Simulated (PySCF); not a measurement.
# C3H9NSi, SMILES `CN1CC[SiH2]1`: electronic structure

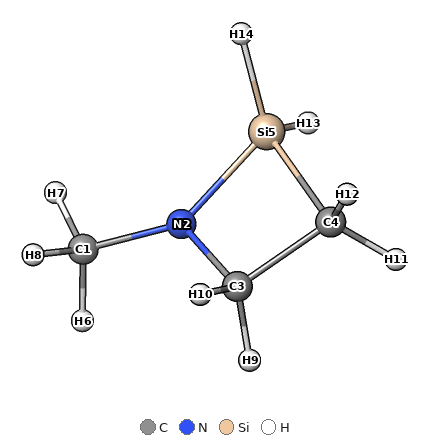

The molecule, with its atoms numbered as below. No frequency check shows the geometry to be a minimum.

Coordinates in Å:

```
C1      -2.0716    0.1960    0.0021
N2      -0.6527    0.0158   -0.0053
C3      -0.0528   -1.3070   -0.0002
C4       1.4094   -0.8439   -0.0018
Si5      0.7785    0.9610    0.0020
H6      -2.5279   -0.2642   -0.8843
H7      -2.2982    1.2601   -0.0044
H8      -2.5268   -0.2575    0.8898
H9      -0.3352   -1.8881   -0.8804
H10     -0.3341   -1.8814    0.8953
H11      1.9586   -1.1692   -0.8752
H12      1.9597   -1.1626    0.8818
H13      1.0316    1.7594   -1.2089
H14      1.0332    1.7684    1.1945
```

## 1. Bonding charge

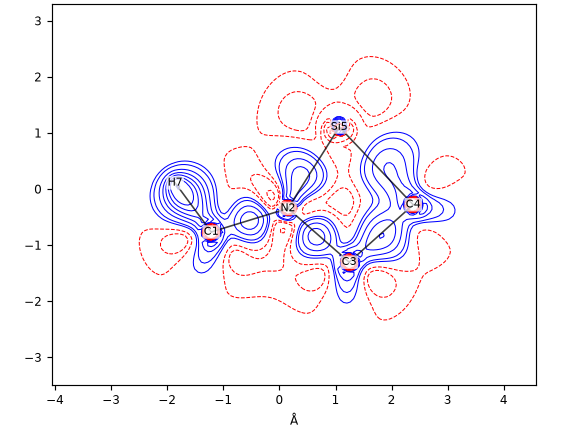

Deformation density (molecule less spherical, spin-averaged free atoms) in the plane of C1, N2, C3, C4, Si5 and H7; contours at ±0.05 to ±0.8 e/Å³; solid blue lines: gain, dashed red lines: loss.

PySCF calculation, LDA (SVWN)/def2-SVP, gas phase; geometry: GFN2-xTB.

> How much density has each bond in this plane gained at its critical point, relative to the free atoms?

C1–H7: +0.67 e/Å³ at the bond critical point (bond length 1.09 Å, Mayer order 1.0). C3–C4: +0.40 e/Å³ at the bond critical point (bond length 1.53 Å, Mayer order 1.1). C1–N2: +0.32 e/Å³ at the bond critical point (bond length 1.43 Å, Mayer order 1.0). N2–C3: +0.30 e/Å³ at the bond critical point (bond length 1.45 Å, Mayer order 1.0). C4–Si5: +0.12 e/Å³ at the bond critical point (bond length 1.91 Å, Mayer order 1.0); up to 0.6 Å beside the axis the gain reaches +0.30 e/Å³. N2–Si5: +0.07 e/Å³ at the bond critical point (bond length 1.72 Å, Mayer order 1.1); up to 0.6 Å beside the axis the gain reaches +0.33 e/Å³. In all, 2.9 electrons gather in the regions of gain relative to the promolecule. A small or negative value marks a very polar bond, one between electron-rich atoms, whose free-atom densities already overlap strongly, a long bond to a heavier atom, or a closed-shell contact such as a hydrogen bond.

> Where do the Hirshfeld charges lie?

The highest Hirshfeld charge is on Si5 (+0.32 e), the lowest on C4 (−0.16 e).

| atom | charge (e) |
| --- | --- |
| C1 | −0.08 |
| N2 | −0.14 |
| C3 | −0.03 |
| C4 | −0.16 |
| Si5 | +0.32 |
| H6 | +0.04 |
| H7 | +0.05 |
| H8 | +0.04 |
| H9 | +0.03 |
| H10 | +0.03 |
| H11 | +0.04 |
| H12 | +0.04 |
| H13 | −0.08 |
| H14 | −0.08 |

## 2. Local ionisation energy

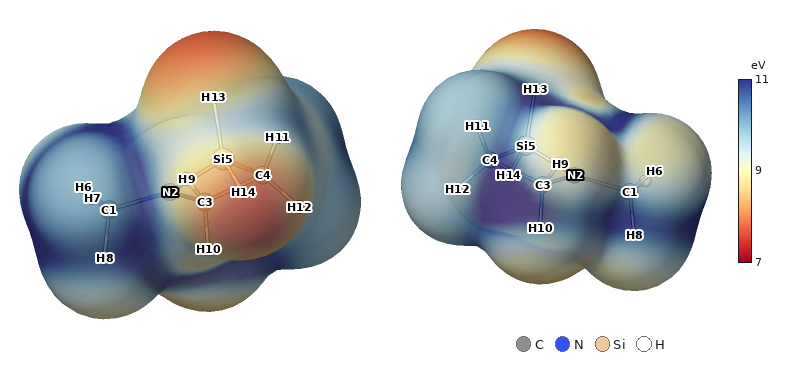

Average local ionisation energy on the surface of electron density 0.001 a.u. (back view left, front view right).

> Where are the most loosely bound electrons on this surface?

The lowest value is 7.8 eV, 1.5 Å from H13. Further minima include 8.5 eV, 1.4 Å from H10; 8.6 eV, over N2, off the plane of its three bonds (2.0 Å); 9.5 eV, 1.6 Å from H12. For comparison, the highest occupied orbital lies at −4.7 eV.

> What volume does the surface enclose, and what is the dipole moment?

About 132 Å³; the dipole moment is 0.5 D.

## 3. Excited states

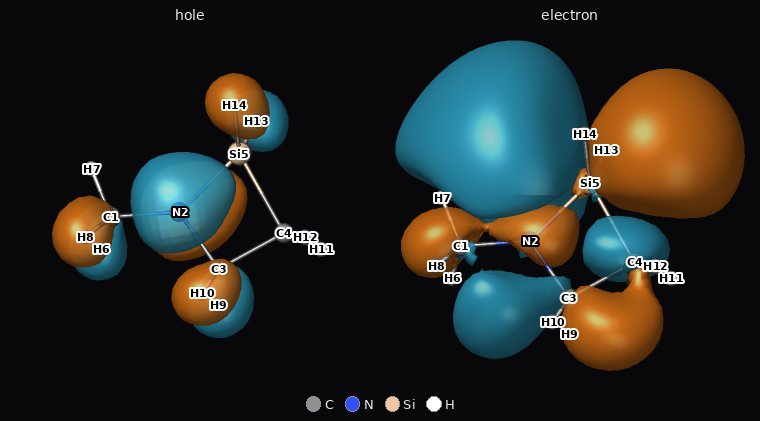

Leading natural transition orbital pair of S₁ (TDA singlet states); the surfaces enclose about 78 % of each orbital's density.

Method: CAM-B3LYP/6-31+G*; geometry: GFN2-xTB; program: PySCF.

> Give its energy and the atoms that hole and electron lie on.

4.86 eV (255 nm), f = 0.000 (dark), partly diffuse acceptor orbital; the leading pair carries 100 %; hole on N2 (52 %), Si5 (10 %) and C1 and C3 (7 % each), electron on Si5 (48 %), C1 (8 %) and C4 (7 %) (atom shares of so diffuse an orbital are rough); their centroids lie 1.4 Å apart. In canonical orbitals it is mainly HOMO → LUMO (80 %). The HOMO–LUMO gap is 7.95 eV.

## 4. Removing or adding an electron

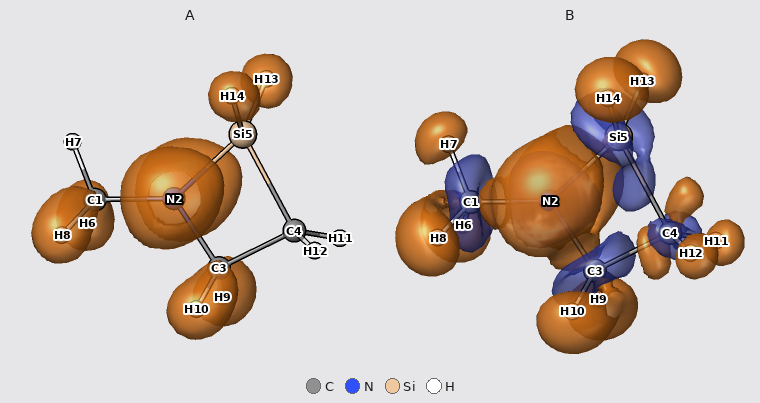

The Fukui function f⁻ from two separate SCF calculations and the density of the HOMO, at ±0.02 e/Å³ (orange positive, blue negative).

Computed with PySCF, HF/6-31G*, geometry: GFN2-xTB.

> Which panel is which, and how good is the frozen-orbital picture?

B is f⁻ (it has negative regions), A the HOMO density. The HOMO lies on N2 (50 %), Si5 (10 %) and C1 and C3 (8 % each); f⁻ (Hirshfeld-condensed) is largest on N2 (0.31); the vertical ionisation energy is 6.91 eV. Relaxation shifts 26 % of the electron between atoms. The orbital energy is −9.15 eV.

## 5. Localised orbitals

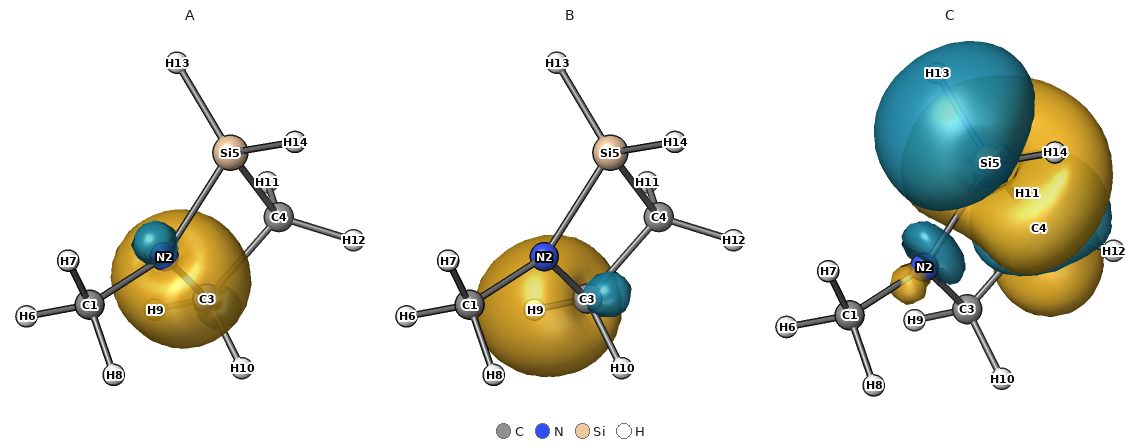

Intrinsic bond orbitals (IBO), occupied and valence-virtual; each surface holds about 85 % of the orbital's density. Energies are diagonal elements of the Fock matrix.

Level of theory: PBE0/def2-SVP (PySCF), at a geometry from GFN2-xTB.

> Name the orbitals, with their atomic make-up and energies.

By panel:
- A: σ bond N2–C3 (N2 57 %, C3 42 %; −16.9 eV)
- B: σ bond C3–H9 (C3 56 %, H9 43 %; −13.3 eV)
- C: σ* orbital Si5–C4, mostly on Si5 (Si5 64 %, C4 35 %; 5.9 eV)

> How do all the valence pairs divide up?

15 pairs: 14 σ bonds and 1 lone pair.

The PySCF runs shown took 35 s, 6.9 min, 34 s and 35 s on 1 thread of Intel(R) Xeon(R) Processor @ 2.50GHz (Skylake/Cascade Lake), with other jobs on the host.
